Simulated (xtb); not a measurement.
# Geometry relaxation, with input and output: C3H9BrSi (part 1 of 4)

System: C3H9BrSi, SMILES C[Si](C)(C)Br.
Method: GFN2-xTB (xtb 6.7.1).

The geometry comes from this level: GFN2-xTB.

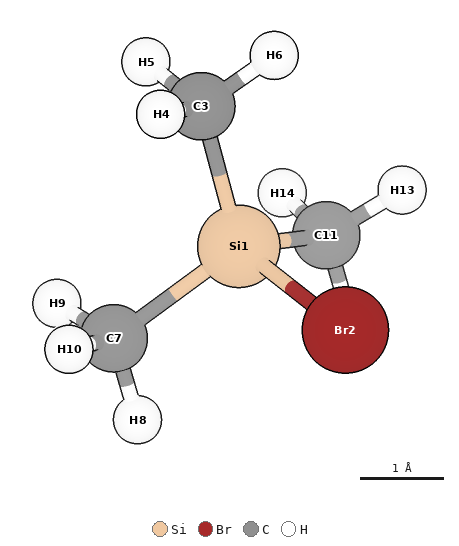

The input geometry (ball-and-stick view, seen at a tilt; atoms are numbered from 1 in the order of the input). Bond lengths as drawn: Br–Si 2.26 Å, C–H 1.09 Å and C–Si 1.90 Å.

### Input file (start.xyz)
```
14

Si     0.002160     0.002050     0.364430
Br     0.016170     0.012840     2.621360
C      1.819970     0.007080    -0.179650
H      2.352780     0.858480     0.235400
H      1.906200     0.058140    -1.260930
H      2.333100    -0.892100     0.150930
C     -0.918170     1.573160    -0.169130
H     -1.939600     1.576930     0.202290
H     -0.959750     1.656220    -1.250930
H     -0.428700     2.465150     0.212690
C     -0.904660    -1.582440    -0.152240
H     -1.933130    -1.580440     0.198970
H     -0.421720    -2.464840     0.259250
H     -0.924660    -1.690230    -1.232440
```

Run as:
```bash
xtb start.xyz --ohess vtight --parallel 1 > out.txt
```

### What the program printed
```
* xtb version 6.7.1
   ID    Z sym.   atoms
    1   14 Si     1
    2   35 Br     2
    3    6 C      3, 7, 11
    4    1 H      4-6, 8-10, 12-14

           -------------------------------------------------
          |                Calculation Setup                |
           -------------------------------------------------

          program call               : xtb start.xyz --ohess vtight --parallel 1
          coordinate file            : start.xyz
          omp threads                :                     1

           -------------------------------------------------
          |                 G F N 2 - x T B                 |
           -------------------------------------------------

      * Hamiltonian:
        H0-scaling (s, p, d)           1.850000    2.230000    2.230000
        zeta-weighting                 0.500000
      * Dispersion:
        s8                             2.700000
        a1                             0.520000
        a2                             5.000000
        s9                             5.000000
      * Repulsion:
        kExp                           1.500000    1.000000
        rExp                           1.000000
      * Coulomb:
        alpha                          2.000000
        third order                    shell-resolved
        anisotropic                    true
        a3                             3.000000
        a5                             4.000000
        cn-shift                       1.200000
        cn-exp                         4.000000
        max-rad                        5.000000

          ...................................................
          :                      SETUP                      :
          :.................................................:
          :  # basis functions                  41          :
          :  # atomic orbitals                  39          :
          :  # shells                           21          :
          :  # electrons                        32          :
          :  max. iterations                   250          :
          :  Hamiltonian                  GFN2-xTB          :
          :  restarted?                      false          :
          :  GBSA solvation                  false          :
          :  PC potential                    false          :
          :  electronic temp.          300.0000000     K    :
          :  accuracy                    1.0000000          :
          :  -> integral cutoff          0.2500000E+02      :
          :  -> integral neglect         0.1000000E-07      :
          :  -> SCF convergence          0.1000000E-05 Eh   :
          :  -> wf. convergence          0.1000000E-03 e    :
          :  Broyden damping             0.4000000          :
          :  net charge                          0          :
          :  unpaired electrons                  0          :
          ...................................................

 iter      E             dE          RMSdq      gap      omega  full diag
   1    -16.9175670 -0.169176E+02  0.410E+00    7.14       0.0  T
   2    -17.0017018 -0.841348E-01  0.246E+00    5.20       1.0  T
   3    -17.0431434 -0.414416E-01  0.143E+00    6.31       1.0  T
   4    -17.0502917 -0.714828E-02  0.871E-01    5.84       1.0  T
   5    -17.0540047 -0.371301E-02  0.610E-01    6.00       1.0  T
   6    -17.0548078 -0.803082E-03  0.492E-01    6.06       1.0  T
   7    -17.0549097 -0.101985E-03  0.357E-01    6.03       1.0  T
   8    -17.0553268 -0.417082E-03  0.106E-01    6.11       1.0  T
   9    -17.0553272 -0.335677E-06  0.589E-02    6.10       1.0  T
  10    -17.0553331 -0.598170E-05  0.145E-02    6.11       1.8  T
  11    -17.0553347 -0.159812E-05  0.236E-03    6.11      11.3  T
  12    -17.0553348 -0.411602E-07  0.619E-04    6.11      43.1  T
  13    -17.0553348 -0.249669E-08  0.213E-04    6.11     125.2  T

   *** convergence criteria satisfied after 13 iterations ***

         #    Occupation            Energy/Eh            Energy/eV
      -------------------------------------------------------------
         1        2.0000           -0.8364912             -22.7621
       ...           ...                  ...                  ...
        10        2.0000           -0.4831568             -13.1474
        11        2.0000           -0.4787912             -13.0286
        12        2.0000           -0.4328625             -11.7788
        13        2.0000           -0.4300028             -11.7010
        14        2.0000           -0.4299613             -11.6998
        15        2.0000           -0.4056958             -11.0395
        16        2.0000           -0.4056757             -11.0390 (HOMO)
        17                         -0.1810910              -4.9277 (LUMO)
        18                         -0.1489251              -4.0525
        19                         -0.1488420              -4.0502
        20                         -0.0769207              -2.0931
        21                         -0.0351636              -0.9568
       ...                                ...                  ...
        39                          0.8877798              24.1577
      -------------------------------------------------------------
                  HL-Gap            0.2245847 Eh            6.1113 eV
             Fermi-level           -0.2933833 Eh           -7.9834 eV

 SCC (total)                   0 d,  0 h,  0 min,  0.010 sec
 SCC setup                      ...        0 min,  0.000 sec (  0.902%)
 Dispersion                     ...        0 min,  0.000 sec (  0.585%)
 classical contributions        ...        0 min,  0.000 sec (  0.227%)
 integral evaluation            ...        0 min,  0.001 sec ( 14.255%)
 iterations                     ...        0 min,  0.005 sec ( 52.681%)
 molecular gradient             ...        0 min,  0.003 sec ( 29.477%)
 printout                       ...        0 min,  0.000 sec (  0.948%)

         :::::::::::::::::::::::::::::::::::::::::::::::::::::
         ::                     SUMMARY                     ::
         :::::::::::::::::::::::::::::::::::::::::::::::::::::
         :: total energy             -16.856763351060 Eh    ::
         :: gradient norm              0.000384655765 Eh/a0 ::
         :: HOMO-LUMO gap              6.111262095988 eV    ::
         ::.................................................::
         :: SCC energy               -17.055296517678 Eh    ::
         :: -> isotropic ES            0.027463681780 Eh    ::
         :: -> anisotropic ES          0.001265282836 Eh    ::
         :: -> anisotropic XC         -0.004894821747 Eh    ::
         :: -> dispersion             -0.009280012151 Eh    ::
         :: repulsion energy           0.198533166618 Eh    ::
         :: add. restraining           0.000000000000 Eh    ::
         :: total charge              -0.000000000000 e     ::
         :::::::::::::::::::::::::::::::::::::::::::::::::::::

      -----------------------------------------------------------
     |                   =====================                   |
     |                        A N C O P T                        |
     |                   =====================                   |
     |               Approximate Normal Coordinate               |
     |                Rational Function Optimizer                |
      -----------------------------------------------------------
      -----------------------------------------------------------
     |                   =====================                   |
     |                        A N C O P T                        |
     |                   =====================                   |
     |               Approximate Normal Coordinate               |
     |                Rational Function Optimizer                |
      -----------------------------------------------------------

          ...................................................
          :                      SETUP                      :
          :.................................................:
          :   optimization level         verytight          :
          :   max. optcycles                   280          :
          :   ANC micro-cycles                  20          :
          :   degrees of freedom                36          :
          :.................................................:
          :   RF solver                   davidson          :
          :   write xtbopt.log                true          :
          :   linear?                        false          :
          :   energy convergence         0.1000000E-06 Eh   :
          :   grad. convergence          0.2000000E-03 Eh/α :
          :   maxmium RF displ.          1.0000000          :
          :   Hlow (freq-cutoff)         0.1000000E-01      :
          :   Hmax (freq-cutoff)         5.0000000          :
          :   S6 in model hess.         20.0000000          :
          ...................................................

generating ANC from exact Hessian ...
Using Lindh-Hessian (1995)
 Shifting diagonal of input Hessian by    7.9116911056629283E-003
 Lowest  eigenvalues of input Hessian
    0.000000    0.000000    0.000000    0.000000    0.000000    0.000000
    0.010000    0.010015    0.011828    0.011836    0.011878    0.012556
    0.012570    0.013768    0.042266    0.042550    0.042582    0.043018
 Highest eigenvalues
    1.077933    1.083792    1.083937    1.089190    1.089197    1.089498

........................................................................
.............................. CYCLE    1 ..............................
........................................................................

 iter      E             dE          RMSdq      gap      omega  full diag
   1    -17.0553348 -0.170553E+02  0.128E-04    6.11       0.0  T
   2    -17.0553348 -0.284928E-10  0.541E-05    6.11     493.9  T
   3    -17.0553348 -0.260130E-10  0.419E-05    6.11     637.4  T
     SCC iter.                  ...        0 min,  0.001 sec
     gradient                   ...        0 min,  0.002 sec
 * total energy  :   -16.8567634 Eh     change       -0.1704699E-09 Eh
   gradient norm :     0.0003848 Eh/α   predicted     0.0000000E+00 (-100.00%)
   displ. norm   :     0.0152287 α      lambda       -0.2141436E-05
   maximum displ.:     0.0082071 α      in ANC's #4, #8, #5, ...

........................................................................
.............................. CYCLE    2 ..............................
........................................................................

 iter      E             dE          RMSdq      gap      omega  full diag
   1    -17.0550546 -0.170551E+02  0.118E-02    6.10       0.0  T
   2    -17.0550547 -0.128106E-06  0.886E-03    6.10       3.0  T
   3    -17.0550547 -0.332842E-07  0.627E-03    6.10       4.3  T
   4    -17.0550548 -0.399592E-07  0.294E-03    6.10       9.1  T
   5    -17.0550548 -0.679178E-08  0.256E-03    6.10      10.4  T
   6    -17.0550548 -0.596660E-08  0.256E-03    6.10      10.4  T
   7    -17.0550548 -0.184238E-07  0.112E-03    6.10      23.8  T
   8    -17.0550548 -0.533586E-09  0.515E-04    6.10      51.9  T
   9    -17.0550548 -0.310280E-09  0.686E-05    6.10     389.4  T
     SCC iter.                  ...        0 min,  0.002 sec
     gradient                   ...        0 min,  0.002 sec
 * total energy  :   -16.8567644 Eh     change       -0.1000291E-05 Eh
   gradient norm :     0.0004593 Eh/α   predicted    -0.1070933E-05 (   7.06%)
   displ. norm   :     0.0174818 α      lambda       -0.1722069E-05
   maximum displ.:     0.0120598 α      in ANC's #4, #5, #6, ...

........................................................................
.............................. CYCLE    3 ..............................
........................................................................

 iter      E             dE          RMSdq      gap      omega  full diag
   1    -17.0550215 -0.170550E+02  0.689E-03    6.11       0.0  T
   2    -17.0550216 -0.421494E-07  0.500E-03    6.11       5.3  T
   3    -17.0550216 -0.808292E-08  0.370E-03    6.11       7.2  T
   4    -17.0550215  0.197044E-07  0.186E-03    6.11      14.3  T
   5    -17.0550216 -0.287061E-07  0.117E-03    6.11      22.9  T
   6    -17.0550216 -0.362072E-08  0.106E-03    6.11      25.1  T
   7    -17.0550216 -0.225608E-08  0.568E-04    6.11      47.0  T
   8    -17.0550216 -0.369820E-09  0.163E-04    6.11     163.6  T
     SCC iter.                  ...        0 min,  0.002 sec
     gradient                   ...        0 min,  0.002 sec
 * total energy  :   -16.8567664 Eh     change       -0.2068873E-05 Eh
   gradient norm :     0.0002812 Eh/α   predicted    -0.8596115E-06 ( -58.45%)
   displ. norm   :     0.0378968 α      lambda       -0.2428862E-05
   maximum displ.:     0.0243232 α      in ANC's #4, #5, #6, ...

........................................................................
.............................. CYCLE    4 ..............................
........................................................................

 iter      E             dE          RMSdq      gap      omega  full diag
   1    -17.0551302 -0.170551E+02  0.121E-02    6.11       0.0  T
   2    -17.0551302 -0.365080E-07  0.758E-03    6.11       3.5  T
   3    -17.0551302 -0.937890E-08  0.289E-03    6.11       9.2  T
   4    -17.0551302 -0.379463E-08  0.127E-03    6.11      21.1  T
   5    -17.0551302 -0.165706E-08  0.926E-04    6.11      28.9  T
   6    -17.0551302 -0.394071E-09  0.950E-04    6.11      28.1  T
     SCC iter.                  ...        0 min,  0.001 sec
     gradient                   ...        0 min,  0.002 sec
 * total energy  :   -16.8567693 Eh     change       -0.2832726E-05 Eh
   gradient norm :     0.0002783 Eh/α   predicted    -0.1216491E-05 ( -57.06%)
   displ. norm   :     0.0485768 α      lambda       -0.2153750E-05
   maximum displ.:     0.0307519 α      in ANC's #4, #5, #6, ...

........................................................................
.............................. CYCLE    5 ..............................
........................................................................

 iter      E             dE          RMSdq      gap      omega  full diag
   1    -17.0551452 -0.170551E+02  0.142E-02    6.12       0.0  T
   2    -17.0551452 -0.119174E-07  0.857E-03    6.12       3.1  T
   3    -17.0551452 -0.296647E-08  0.110E-03    6.12      24.4  T
   4    -17.0551452 -0.179127E-08  0.765E-04    6.12      34.9  T
   5    -17.0551452 -0.517730E-09  0.619E-04    6.12      43.2  T
     SCC iter.                  ...        0 min,  0.001 sec
     gradient                   ...        0 min,  0.002 sec
 * total energy  :   -16.8567718 Eh     change       -0.2582794E-05 Eh
   gradient norm :     0.0003392 Eh/α   predicted    -0.1077104E-05 ( -58.30%)
   displ. norm   :     0.0498911 α      lambda       -0.1806001E-05
   maximum displ.:     0.0326422 α      in ANC's #4, #5, #6, ...

........................................................................
.............................. CYCLE    6 ..............................
........................................................................

 iter      E             dE          RMSdq      gap      omega  full diag
   1    -17.0551192 -0.170551E+02  0.151E-02    6.11       0.0  T
   2    -17.0551193 -0.205843E-07  0.916E-03    6.11       2.9  T
   3    -17.0551193 -0.430976E-08  0.179E-03    6.11      14.9  T
   4    -17.0551193  0.169621E-09  0.908E-04    6.11      29.4  T
   5    -17.0551193 -0.229929E-08  0.648E-04    6.11      41.2  T
     SCC iter.                  ...        0 min,  0.001 sec
     gradient                   ...        0 min,  0.002 sec
 * total energy  :   -16.8567738 Eh     change       -0.1932078E-05 Eh
   gradient norm :     0.0002409 Eh/α   predicted    -0.9045599E-06 ( -53.18%)
   displ. norm   :     0.0419630 α      lambda       -0.9781976E-06
   maximum displ.:     0.0271147 α      in ANC's #4, #5, #6, ...
```

Time and hardware: the xtb run behind this (14 atoms in its input) took 0.5 s on one thread of Intel Xeon 6975P-C (Granite Rapids). The host was shared with other jobs, which can slow a run.
